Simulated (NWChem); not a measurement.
Single-point calculation of GaBr

The run: single-point calculation of GaBr, multiplicity 3. Method and program: PBE/aug-cc-pVTZ, UKS (NWChem 7.3.0).

The run did not end well. The geometry is that of the parent species in another charge or spin state. The geometry comes from this level: PBE0-D4/def2-TZVP.

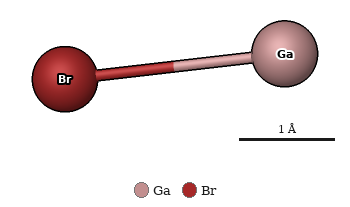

Fig. 1: The structure (ball-and-stick view, seen at a tilt). Sticks mark near contacts. Bond lengths as drawn: Br–Ga 2.37 Å.

## Input
```
start struct
memory 2200 mb
geometry units angstroms noautosym nocenter noautoz
Ga       0.000000       0.000000       0.013830
Br       0.000000       0.000000       2.388120
end
basis spherical bse
* library aug-cc-pVTZ
end
dft
xc xpbe96 cpbe96
mult 3
grid fine
convergence energy 1e-08
iterations 100
mulliken
noprint "final vectors analysis"
end
task dft energy
```

Launch command:
```bash
nwchem struct.nw > struct.out
```

## The program's output
```
Northwest Computational Chemistry Package (NWChem) 7.3.0
             --------------------------------------------------------

           Job information
           ---------------

    nwchem branch   = 7.3.0
    use scalapack   = T
    input           = struct.nw
    prefix          = struct.
    data base       = ./struct.db
    status          = startup
    nproc           =        1

           Memory information
           ------------------

    heap     =     72089594 doubles =      550.0 Mbytes
    stack    =     72089599 doubles =      550.0 Mbytes
    global   =    144179200 doubles =     1100.0 Mbytes (distinct from heap & stack)
    total    =    288358393 doubles =     2200.0 Mbytes
    verify   = yes
    hardfail = no

           Directory information
           ---------------------

  0 permanent = .
  0 scratch   = .

                                NWChem Input Module
                                -------------------

 Scaling coordinates for geometry "geometry" by  1.889725989
 (inverse scale =  0.529177249)

                             Geometry "geometry" -> ""
                             -------------------------

 Output coordinates in angstroms (scale by  1.889725989 to convert to a.u.)

  No.       Tag          Charge          X              Y              Z
 ---- ---------------- ---------- -------------- -------------- --------------
    1 Ga                  31.0000     0.00000000     0.00000000     0.01383000
    2 Br                  35.0000     0.00000000     0.00000000     2.38812000

      Atomic Mass
      -----------

      Ga                68.925700
      Br                79.916500

 Effective nuclear repulsion energy (a.u.)     241.8227407624

            Nuclear Dipole moment (a.u.)
            ----------------------------
        X                 Y               Z
 ---------------- ---------------- ----------------
     0.0000000000     0.0000000000   158.7614171978

            XYZ format geometry
            -------------------
     2
 geometry
 Ga                    0.00000000     0.00000000     0.01383000
 Br                    0.00000000     0.00000000     2.38812000

 ==============================================================================
                                internuclear distances
 ------------------------------------------------------------------------------
       center one      |      center two      | atomic units |  angstroms
 ------------------------------------------------------------------------------
    2 Br               |   1 Ga               |     4.48676  |     2.37429
 ------------------------------------------------------------------------------
                         number of included internuclear distances:          1
 ==============================================================================

 Summary of "ao basis" -> "" (spherical)
 ------------------------------------------------------------------------------
       Tag                 Description            Shells   Functions and Types
 ---------------- ------------------------------  ------  ---------------------
 *                        aug-cc-pVTZ                 on all atoms

  pbe96 is a nonlocal functional; adding pw91lda local functional.

                                 NWChem DFT Module
                                 -----------------

                      Basis "ao basis" -> "ao basis" (spherical)
                      -----
  [basis functions not shown]

 Summary of "ao basis" -> "ao basis" (spherical)
 ------------------------------------------------------------------------------
       Tag                 Description            Shells   Functions and Types
 ---------------- ------------------------------  ------  ---------------------
 Ga                       aug-cc-pVTZ               19       59   7s6p4d2f
 Br                       aug-cc-pVTZ               19       59   7s6p4d2f

 Summary of "ao basis" -> "ao basis" (spherical)
 ------------------------------------------------------------------------------
       Tag                 Description            Shells   Functions and Types
 ---------------- ------------------------------  ------  ---------------------
 Ga                       aug-cc-pVTZ               19       59   7s6p4d2f
 Br                       aug-cc-pVTZ               19       59   7s6p4d2f

  Caching 1-el integrals
  itol2e modified to match energy
  convergence criterion.
  tol_rho modified to match energy
  convergence criterion.

            General Information
            -------------------
          SCF calculation type: DFT
          Wavefunction type:  spin polarized.
          No. of atoms     :     2
          No. of electrons :    66
           Alpha electrons :    34
            Beta electrons :    32
          Charge           :     0
          Spin multiplicity:     3
          Use of symmetry is: off; symmetry adaption is: off
          Maximum number of iterations: 100
          AO basis - number of functions:   118
                     number of shells:    38
          Convergence on energy requested:  1.00D-08
          Convergence on density requested:  1.00D-05
          Convergence on gradient requested:  5.00D-04

              XC Information
              --------------
          PerdewBurkeErnzerhof Exchange Functional  1.000
            Perdew 1991 LDA Correlation Functional  1.000 local
           PerdewBurkeErnz. Correlation Functional  1.000 non-local

             Grid Information
             ----------------
          Grid used for XC integration:  fine
          Radial quadrature: Mura-Knowles
          Angular quadrature: Lebedev.
          Tag              B.-S. Rad. Rad. Pts. Rad. Cut. Ang. Pts.
          ---              ---------- --------- --------- ---------
          Ga                  1.30      140          14.0       974
          Br                  1.15      140          15.0       974
          Grid pruning is: on
          Number of quadrature shells:   280
          Spatial weights used:  Erf1

          Convergence Information
          -----------------------
          Convergence aids based upon iterative change in
          total energy or number of iterations.
          Levelshifting, if invoked, occurs when the
          HOMO/LUMO gap drops below (HL_TOL):  1.00D-02
          DIIS, if invoked, will attempt to extrapolate
          using up to (NFOCK): 10 stored Fock matrices.

                    Damping( 0%)  Levelshifting(0.5)       DIIS
                  --------------- ------------------- ---------------
          dE  on:    start            ASAP                start
          dE off:    2 iters        100 iters           100 iters

      Screening Tolerance Information
      -------------------------------
          Density screening/tol_rho:  1.00D-11
          AO Gaussian exp screening on grid/accAOfunc:  18
          CD Gaussian exp screening on grid/accCDfunc:  20
          XC Gaussian exp screening on grid/accXCfunc:  20
          Schwarz screening/accCoul:  1.00D-09

      Superposition of Atomic Density Guess
      -------------------------------------

 Sum of atomic energies:       -4495.70926308

      Non-variational initial energy
      ------------------------------

 Total energy =   -4495.781239
 1-e energy   =   -6750.145336
 2-e energy   =    2012.541356
 HOMO         =      -0.278402
 LUMO         =      -0.000378

   Time after variat. SCF:     21.7

     ---------------------------------------------
      Total Density - Mulliken Population Analysis
     ---------------------------------------------

    Atom       Charge   Shell Charges
 -----------   ------   -------------------------------------------------------
    1 Ga  31    30.80   2.00  2.00  2.01  0.32  0.77  0.35  0.00  6.00  0.01  5.99  0.43  0.48  0.40  9.61  0.41  0.02 -0.01  0.01 -0.00
    2 Br  35    35.20   2.00  2.00  1.93  0.37  1.16  0.49 -0.01  6.00  5.84  1.16  2.98  1.30 -0.07  9.68  0.32  0.02  0.02  0.00  0.00

     --------------------------------------------
      Spin Density - Mulliken Population Analysis
     --------------------------------------------

    Atom       Charge   Shell Charges
 -----------   ------   -------------------------------------------------------
    1 Ga  31     1.72  -0.00  0.00  0.00  0.10  0.27  0.17  0.00  0.00  0.01  0.00  0.31  0.45  0.40  0.00  0.00  0.01 -0.00  0.00  0.00
    2 Br  35     0.28   0.00  0.00 -0.00  0.00  0.00 -0.00  0.01  0.00 -0.00  0.08  0.21  0.03 -0.09  0.00  0.00  0.01  0.02  0.00  0.00
   Time prior to 1st pass:     21.7

 Grid_pts file          = ./struct.gridpts.0
 Record size in doubles =  12289        No. of grid_pts per rec  =   3070
 Max. records in memory =     99        Max. recs in file   = *********

           Memory utilization after 1st SCF pass:
           Heap Space remaining (MW):       37.31            37312082
          Stack Space remaining (MW):       72.09            72088540

   convergence    iter        energy       DeltaE   RMS-Dens  Diis-err    time
 ---------------- ----- ----------------- --------- --------- ---------  ------
 d= 0,ls=0.0,diis     1  -4498.2844886915 -4.74D+03  8.74D-03  1.83D-01    53.8
                                                     9.30D-03  1.58D-01
 d= 0,ls=0.5,diis     2  -4498.0741944961  2.10D-01  2.51D-03  3.08D-01    86.2
                                                     2.14D-03  2.26D-01
 d= 0,ls=0.5,diis     3  -4498.2220723631 -1.48D-01  1.89D-03  7.09D-02   117.8
                                                     1.54D-03  4.14D-02
 d= 0,ls=0.5,diis     4  -4498.2721795116 -5.01D-02  8.48D-04  1.79D-02   148.9
                                                     6.41D-04  1.09D-02
 d= 0,ls=0.5,diis     5  -4498.2840274585 -1.18D-02  4.44D-04  4.94D-03   178.6
                                                     2.80D-04  2.58D-03
  Resetting Diis
 d= 0,ls=0.5,diis     6  -4498.2876651674 -3.64D-03  3.04D-04  1.77D-03   207.6
                                                     1.67D-04  8.03D-04
 d= 0,ls=0.5,diis     7  -4498.2891980849 -1.53D-03  2.52D-04  5.58D-04   235.7
                                                     1.36D-04  1.95D-04
 d= 0,ls=0.5,diis     8  -4498.2898337223 -6.36D-04  1.58D-04  1.61D-04   264.6
                                                     7.45D-05  6.48D-05
 d= 0,ls=0.5,diis     9  -4498.2900055555 -1.72D-04  1.17D-04  5.91D-05   291.1
                                                     6.08D-05  1.88D-05
 d= 0,ls=0.5,diis    10  -4498.2900770687 -7.15D-05  8.69D-05  2.92D-05   317.5
                                                     3.31D-05  3.76D-06
 d= 0,ls=0.5,diis    11  -4498.2901149182 -3.78D-05  6.84D-05  1.82D-05   344.5
                                                     1.82D-05  1.62D-06
 d= 0,ls=0.5,diis    12  -4498.2901378001 -2.29D-05  5.48D-05  1.13D-05   371.8
                                                     1.23D-05  1.23D-06
 d= 0,ls=0.5,diis    13  -4498.2901517723 -1.40D-05  4.39D-05  6.82D-06   401.2
                                                     8.54D-06  5.06D-07
 d= 0,ls=0.5,diis    14  -4498.2901605246 -8.75D-06  3.50D-05  4.15D-06   433.8
                                                     5.64D-06  2.64D-07
 d= 0,ls=0.5,diis    15  -4498.2901659203 -5.40D-06  2.76D-05  2.59D-06   461.0
                                                     4.09D-06  1.60D-07
 d= 0,ls=0.5,diis    16  -4498.2901693094 -3.39D-06  2.19D-05  1.64D-06   488.8
                                                     3.03D-06  1.09D-07
 d= 0,ls=0.5,diis    17  -4498.2901714527 -2.14D-06  1.74D-05  1.07D-06   517.5
                                                     1.79D-06  7.51D-08
 d= 0,ls=0.5,diis    18  -4498.2901728575 -1.40D-06  1.37D-05  6.87D-07   543.8
                                                     1.34D-06  4.37D-08
 d= 0,ls=0.5,diis    19  -4498.2901737577 -9.00D-07  1.09D-05  4.56D-07   570.4
                                                     9.77D-07  3.20D-08
 d= 0,ls=0.5,diis    20  -4498.2901743513 -5.94D-07  8.73D-06  3.07D-07   595.8
                                                     5.61D-07  2.42D-08
 d= 0,ls=0.5,diis    21  -4498.2901747504 -3.99D-07  7.01D-06  2.03D-07   622.7
                                                     4.63D-07  1.53D-08
 d= 0,ls=0.5,diis    22  -4498.2901750172 -2.67D-07  5.62D-06  1.37D-07   648.6
                                                     3.44D-07  1.16D-08
```

## What the run reported

```tsv
quantity	value
outcome	stopped at the time limit
basis functions	118
hardware	1 thread of Intel Xeon (Granite Rapids), 64 GiB of memory available, shared host
wall time	11 min
peak memory	0.12 GiB
```

## Diagnosis

The run was cut off by its time limit, so the output is incomplete.
